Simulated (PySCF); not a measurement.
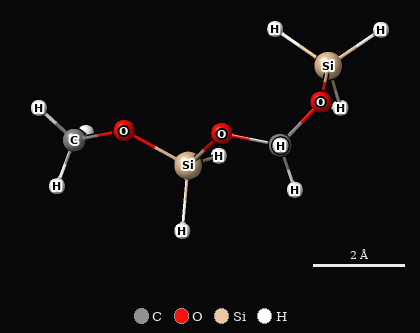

The structure as given in the input (ball-and-stick view, seen at a tilt). Bond lengths as drawn: C–H 1.09 to 1.10 Å, C–O 1.37 to 1.39 Å, H–Si 1.46 to 1.47 Å and O–Si 1.61 to 1.63 Å.

## C2H10O3Si2: spin–spin coupling calculation

System: C2H10O3Si2, SMILES CO[SiH2]OCO[SiH3].
Method: PW91/STO-3G indirect spin-spin coupling, non-relativistic, gas phase (PySCF 2.14.0).

The geometry comes from this level: GFN2-xTB. It belongs to a series of runs on one base structure; here: PW91/STO-3G; guess vsap.

### Input file
```
{"job": {"kind": "j", "xc": "PW91", "basis": "STO-3G", "scf": {"guess": "vsap"}}, "charge": 0, "multiplicity": 1}
C     -2.965061     1.204272     0.726189
O     -1.795826     0.468269     0.893209
Si    -0.954385    -0.264139    -0.264349
O      0.198697    -0.937198     0.647085
C      1.244341    -1.686897     0.173122
O      2.426571    -0.996282     0.105316
Si     2.757976     0.522253    -0.372675
H     -3.260019     1.598691     1.698672
H     -2.809289     2.033280     0.032456
H     -3.766425     0.574375     0.333442
H     -0.441060     0.681931    -1.259769
H     -1.725895    -1.303798    -0.958029
H      1.006196    -2.093240    -0.824098
H      1.398992    -2.525408     0.868189
H      2.395256     0.722304    -1.781660
H      4.197684     0.477665    -0.165254
H      2.085250     1.535951     0.437168
```

The first line tells a small driver script what to run in PySCF; the rest is the geometry in Å.

Run on 1 CPU thread, shared host.

Launch command:
```bash
OMP_NUM_THREADS=1 python <driver script> task.json out
```

### Log
```
final grid: 133616 points
cycle   1  E = -869.1896480210  dE =  5.569e+00  |g| = 4.259e+00  |ddm| = 9.581e+00
cycle   2  E = -856.6504550653  dE =  1.254e+01  |g| = 3.758e+00  |ddm| = 1.464e+01
cycle   3  E = -856.7922153951  dE = -1.418e-01  |g| = 4.936e+00  |ddm| = 1.615e+01
cycle   4  E = -872.5111484907  dE = -1.572e+01  |g| = 3.490e+00  |ddm| = 9.937e+00
cycle   5  E = -875.2001821302  dE = -2.689e+00  |g| = 1.410e+00  |ddm| = 4.497e+00
cycle   6  E = -865.1868723314  dE =  1.001e+01  |g| = 3.637e+00  |ddm| = 9.066e+00
cycle   7  E = -871.9474383258  dE = -6.761e+00  |g| = 2.768e+00  |ddm| = 5.970e+00
cycle   8  E = -872.1380164742  dE = -1.906e-01  |g| = 2.480e+00  |ddm| = 1.834e+00
cycle   9  E = -872.4418387682  dE = -3.038e-01  |g| = 2.453e+00  |ddm| = 1.914e+00
cycle  10  E = -872.2525050321  dE =  1.893e-01  |g| = 2.514e+00  |ddm| = 8.750e-01
cycle  11  E = -875.4842871202  dE = -3.232e+00  |g| = 1.033e+00  |ddm| = 7.219e+00
cycle  12  E = -875.8737305115  dE = -3.894e-01  |g| = 9.763e-02  |ddm| = 1.706e+00
cycle  13  E = -875.8765615415  dE = -2.831e-03  |g| = 5.012e-02  |ddm| = 2.230e-01
cycle  14  E = -875.8773603906  dE = -7.988e-04  |g| = 1.344e-02  |ddm| = 7.975e-02
cycle  15  E = -875.8774200471  dE = -5.966e-05  |g| = 4.761e-03  |ddm| = 2.812e-02
cycle  16  E = -875.8774261210  dE = -6.074e-06  |g| = 2.345e-03  |ddm| = 9.735e-03
cycle  17  E = -875.8774278217  dE = -1.701e-06  |g| = 2.802e-04  |ddm| = 3.586e-03
cycle  18  E = -875.8774278527  dE = -3.101e-08  |g| = 5.050e-05  |ddm| = 5.899e-04
cycle  19  E = -875.8774278537  dE = -9.904e-10  |g| = 1.175e-05  |ddm| = 1.112e-04
converged SCF energy = -875.8774278537

Indirect spin-spin couplings (Hz)
  i      j    bonds     total        FC       PSO       DSO        SD
  0 C    1 O    1     14.703    13.727     1.141    -0.164         -
  0 C    2 Si   2      0.236     0.023     0.163     0.045     0.005
  0 C    3 O    3     -1.600    -1.658     0.007     0.050         -
  0 C    7 H    1    111.096   110.415    -0.183     0.864         -
  0 C    8 H    1    101.468   100.792    -0.230     0.906         -
  0 C    9 H    1    102.108   101.435    -0.228     0.901         -
  0 C   10 H    3     -0.625    -0.473    -0.035    -0.117         -
  0 C   11 H    3     -0.562    -0.396    -0.032    -0.134         -
  0 C   12 H    5     -0.291    -0.041     0.013    -0.263         -
  0 C   15 H    7     -0.184    -0.005     0.010    -0.189         -
  1 O    2 Si   1    -21.560   -15.738    -5.880     0.090    -0.032
  1 O    4 C    3     -1.279    -1.346     0.021     0.046         -
  1 O    7 H    2    -10.070    -9.656    -0.447     0.032         -
  1 O    8 H    2     -1.397    -1.097    -0.341     0.040         -
  1 O    9 H    2     -1.373    -1.059    -0.355     0.041         -
  1 O   10 H    2     -0.002    -0.126    -0.008     0.132         -
  1 O   11 H    2      0.255     0.125    -0.019     0.149         -
  1 O   12 H    4      0.316     0.190    -0.064     0.191         -
  1 O   13 H    4     -0.200    -0.310    -0.030     0.139         -
  1 O   16 H    6     -0.199    -0.116    -0.006    -0.078         -
  2 Si   3 O    1    -22.082   -16.574    -5.729     0.099     0.121
  2 Si   4 C    2      0.659     0.533     0.108     0.015     0.003
  2 Si   5 O    3     -0.191    -0.176     0.043    -0.008    -0.050
  2 Si   7 H    3     -7.417    -7.647    -0.019     0.379    -0.130
  2 Si   8 H    3      0.260     0.003     0.223     0.034    -0.001
  2 Si   9 H    3      0.476     0.212     0.212     0.053    -0.001
  2 Si  10 H    1   -165.551  -165.431     0.749    -0.542    -0.327
  2 Si  11 H    1   -167.517  -167.396     0.715    -0.515    -0.322
  2 Si  12 H    3     -1.252    -1.301     0.187    -0.144     0.006
  2 Si  13 H    3     -6.325    -6.538    -0.002     0.307    -0.092
  2 Si  16 H    5     -0.424    -0.354     0.022    -0.123     0.032
  3 O    4 C    1     17.512    15.563     2.168    -0.219         -
  3 O    6 Si   3      0.285     0.530    -0.258     0.009     0.004
  3 O    8 H    4      0.312     0.204    -0.057     0.166         -
  3 O    9 H    4      0.312     0.206    -0.051     0.156         -
  3 O   10 H    2      0.316     0.247    -0.045     0.114         -
  3 O   11 H    2     -0.952    -1.049     0.002     0.095         -
  3 O   12 H    2     -1.086    -1.253     0.216    -0.049         -
  3 O   13 H    2    -10.144   -10.031    -0.066    -0.047         -
  3 O   14 H    4      0.167     0.156    -0.003     0.014         -
  3 O   15 H    4      0.212     0.054    -0.014     0.171         -
  3 O   16 H    4     -0.744    -0.629     0.032    -0.148         -
  4 C    5 O    1     19.600    17.616     2.194    -0.210         -
  4 C    6 Si   2      2.361     2.222     0.144     0.048    -0.053
  4 C    8 H    5     -0.268    -0.033     0.009    -0.243         -
  4 C    9 H    5     -0.251    -0.035     0.013    -0.229         -
  4 C   10 H    3     -0.251    -0.150    -0.064    -0.036         -
  4 C   11 H    3     -0.245    -0.208    -0.029    -0.008         -
  4 C   12 H    1    106.412   105.066    -0.129     1.476         -
  4 C   13 H    1    123.126   121.782    -0.054     1.398         -
  4 C   14 H    3     -0.600    -0.457    -0.057    -0.086         -
  4 C   15 H    3      5.292     5.734     0.020    -0.462         -
  4 C   16 H    3     -0.213     0.001    -0.058    -0.156         -
  5 O    6 Si   1    -29.222   -23.526    -5.769     0.075    -0.002
  5 O   10 H    4     -0.291    -0.242    -0.017    -0.031         -
  5 O   11 H    4     -0.312    -0.421    -0.007     0.116         -
  5 O   12 H    2     -2.177    -2.163     0.019    -0.033         -
  5 O   13 H    2    -13.646   -13.561    -0.057    -0.028         -
  5 O   14 H    2      0.421     0.417    -0.121     0.126         -
  5 O   15 H    2    -21.093   -20.956    -0.135    -0.003         -
  5 O   16 H    2      0.530     0.523    -0.132     0.140         -
  6 Si  12 H    3      0.838     0.504     0.205     0.158    -0.028
  6 Si  13 H    3     -7.372    -7.634    -0.004     0.393    -0.127
  6 Si  14 H    1   -157.510  -157.829     0.923    -0.335    -0.270
  6 Si  15 H    1   -185.145  -185.382     0.820    -0.328    -0.256
  6 Si  16 H    1   -166.525  -166.854     0.963    -0.349    -0.285
  7 H    8 H    2     -9.671    -7.878     0.586    -2.379         -
  7 H    9 H    2     -9.596    -7.792     0.588    -2.392         -
  7 H   10 H    4     -0.948     0.232     0.199    -1.379         -
  7 H   11 H    4     -0.961     0.301     0.214    -1.476         -
  7 H   12 H    6     -0.879    -0.004     0.133    -1.008         -
  7 H   13 H    6     -0.683    -0.010     0.086    -0.758         -
  7 H   14 H    8     -0.453     0.001     0.069    -0.522         -
  7 H   15 H    8     -0.552     0.005     0.061    -0.617         -
  8 H    9 H    2     -7.915    -6.267     0.551    -2.199         -
  8 H   10 H    4      3.345     2.579    -0.176     0.941         -
  8 H   11 H    4     -0.208     0.467     0.081    -0.756         -
  8 H   12 H    6     -0.687     0.007     0.088    -0.783         -
  8 H   13 H    6     -0.903    -0.014     0.135    -1.024         -
  8 H   15 H    8     -0.515    -0.001     0.042    -0.556         -
  8 H   16 H    8      0.301    -0.004    -0.051     0.357         -
  9 H   11 H    4      3.104     2.465    -0.155     0.794         -
  9 H   12 H    6     -0.563     0.000     0.065    -0.628         -
  9 H   13 H    6     -0.661     0.007     0.089    -0.757         -
  9 H   14 H    8     -0.395    -0.001     0.065    -0.460         -
  9 H   15 H    8     -0.684     0.000     0.088    -0.773         -
  9 H   16 H    8     -0.430    -0.003     0.096    -0.522         -
 10 H   11 H    2     44.546    45.957    -0.002    -1.409         -
 10 H   12 H    4      0.377     0.024    -0.115     0.468         -
 10 H   13 H    4      0.330     1.770     0.254    -1.694         -
 10 H   14 H    6      1.637    -0.054    -0.197     1.888         -
 10 H   15 H    6     -0.524     0.376     0.061    -0.961         -
 10 H   16 H    6      1.135    -0.014    -0.152     1.300         -
 11 H   12 H    4      2.261     1.171    -0.225     1.314         -
 11 H   13 H    4     -0.894    -0.344     0.095    -0.645         -
 11 H   14 H    6     -0.285    -0.028     0.013    -0.270         -
 11 H   15 H    6     -0.536     0.487     0.106    -1.129         -
 11 H   16 H    6     -0.829     0.114     0.094    -1.038         -
 12 H   13 H    2     -3.806    -2.941     0.483    -1.348         -
 12 H   14 H    4      3.643     3.211    -0.124     0.556         -
 12 H   15 H    4     -1.607    -0.285     0.138    -1.459         -
 12 H   16 H    4      0.674     1.831     0.180    -1.338         -
 13 H   14 H    4      0.447     1.852     0.247    -1.652         -
 13 H   15 H    4     -2.086    -0.934     0.119    -1.270         -
 13 H   16 H    4     -1.649    -0.511     0.189    -1.326         -
 14 H   15 H    2     12.490    14.533     0.094    -2.138         -
 14 H   16 H    2     23.179    24.808     0.042    -1.671         -
 15 H   16 H    2     12.893    14.982     0.092    -2.181         -
```

### Key numbers

| quantity | value |
| --- | --- |
| outcome | converged |
| total energy | −875.877428 hartree |
| HOMO | −2.32 eV |
| LUMO | 5.80 eV |
| dipole moment | 1.96 D |
| wall time | 13 s |
| peak memory | 0.58 GiB |

### Notes

Settings chosen away from the usual ones: PW91/STO-3G; guess vsap.

Hardware: one thread of Arm Neoverse V1. The machine was shared with other jobs.
